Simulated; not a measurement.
# Cl···COS (SMILES [Cl-].O=C=S) (charge −1): what the fields show

Input

```
crystal:
  periodic: [false, false, false]
  atoms:
    - {symbol: Cl, position_ang: [-0.354386, -0.328278, -3.281675]}
    - {symbol: O, position_ang: [0.257091, 0.238139, 2.378539]}
    - {symbol: C, position_ang: [0.132186, 0.122453, 1.224002]}
    - {symbol: S, position_ang: [-0.034890, -0.032314, -0.320766]}
basis:
  gaussian: {orbitals: "def2-TZVPPD.json"}
total_charge: -1
hamiltonian: {xc: pbe0, dispersion: d4}
output: {orbitals: {seedname: orbitals}}
```

Launched as:

```sh
dft run in.yaml --threads 2 --pin off --events-out ev --progress --plain --max-ram 5222MiB
```

Geometry: PBE0-D4/def2-TZVPD.

The calculation used RKS PBE0-D4/def2-TZVPPD.

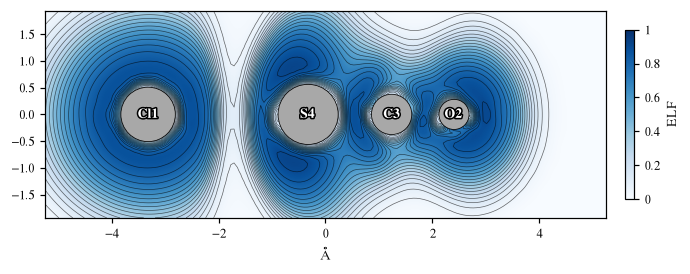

Figure 1. Electron localisation function on a plane that holds the molecular axis. Grey discs cover the atomic cores.

What does the map show?

Answer. Atoms in the plane: Cl, O, C and S. C–O (1.17 Å): the ELF peaks at about 0.85 between the atoms (a short, multiple covalent bond). C–S (1.56 Å): the ELF peaks at about 0.90 between the atoms, as expected for localised, covalent bonding. The ELF also peaks beside S4 and O2, away from the bonds: lone-pair regions.

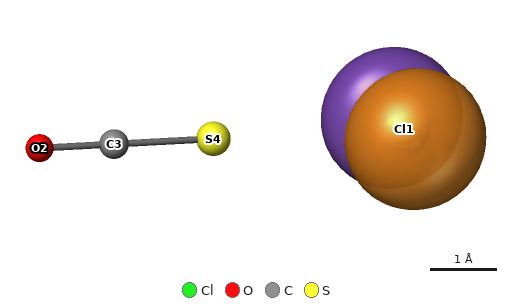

Figure 2. The HOMO at ±0.15 Å⁻³ᐟ² (orange and purple are the two phases), seen from one side.

Where does this orbital lie, and at what energy?

Answer. It lies mainly on Cl1 (about 100 %); it vanishes on the molecular axis (π type); largely a lone pair of Cl1. It is one of a degenerate set, so its orientation is arbitrary. Its energy is −1.74 eV.

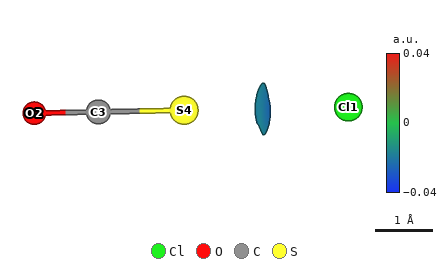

Figure 3. Non-covalent interaction (NCI) plot: the surface where the reduced density gradient is 0.4, for densities under 0.05 a.u., coloured by sign(λ₂)ρ; seen from one side.

What holds or crowds the atoms apart from the covalent bonds?

Answer. S4···Cl1 (3.0 Å): an attractive contact (blue).

The PBE0-D4/def2-TZVPPD run behind this (4 atoms in its input) took 2.1 s of wall time on 2 threads of Arm Neoverse V2. The host was shared, and the program was a development build.
